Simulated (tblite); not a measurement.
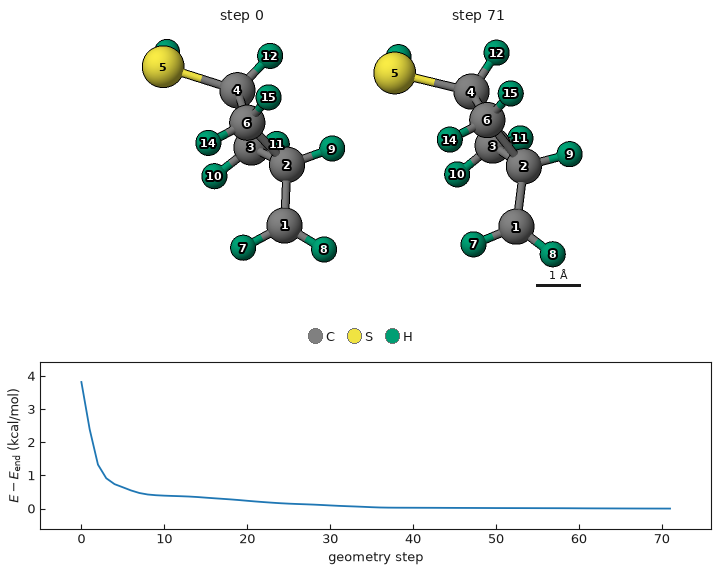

First and last geometry of a relaxation of C₅H₉S (multiplicity 2), with the history of the run. The picture is a ball-and-stick view, seen from a free direction.

Method: tblite 0.8.0, GFN2-xTB geometry optimisation, gas phase. 

Q: What do the curves and the structures tell?

A: It converged. The energy falls by 3.82 kcal/mol in 71 geometry steps. The atom that moves furthest after the best rigid fit is an H atom (0.23 Å). Largest moves by element: H 0.23 Å, S 0.18 Å, C 0.13 Å. Among the contacts that change: C–H 1.110 → 1.090 Å, C–C 1.547 → 1.527 Å, C–S 1.810 → 1.829 Å, C–H 1.090 → 1.074 Å. Bond angles that change, for instance: S–C–H 114.0° → 107.5°, C–C–H 115.7° → 112.2°, C–C–S 113.5° → 116.8°.

| step | E − E(0), kcal/mol |
| --- | --- |
| 0 | 0.00 |
| 1 | -1.43 |
| 2 | -2.49 |
| 3 | -2.90 |
| 4 | -3.08 |
| 5 | -3.18 |
| 6 | -3.27 |
| 7 | -3.35 |
| 8 | -3.39 |
| 9 | -3.42 |
| 10 | -3.43 |
| 13 | -3.46 |
| 16 | -3.51 |
| 20 | -3.58 |
| 23 | -3.64 |
| 26 | -3.68 |
| 29 | -3.71 |
| 32 | -3.75 |
| 36 | -3.79 |
| 39 | -3.79 |
| 42 | -3.79 |
| 45 | -3.80 |
| 49 | -3.80 |
| 52 | -3.80 |
| 55 | -3.81 |
| 58 | -3.81 |
| 61 | -3.81 |
| 65 | -3.81 |
| 68 | -3.82 |
| 71 | -3.82 |

Run time: the GFN2-xTB geometry optimisation behind this (15 atoms in its input) took 0.36 s (wall time) on one thread of Arm Neoverse V1, with a peak memory of 0.18 GiB. The host was shared with other jobs, which can slow a run.
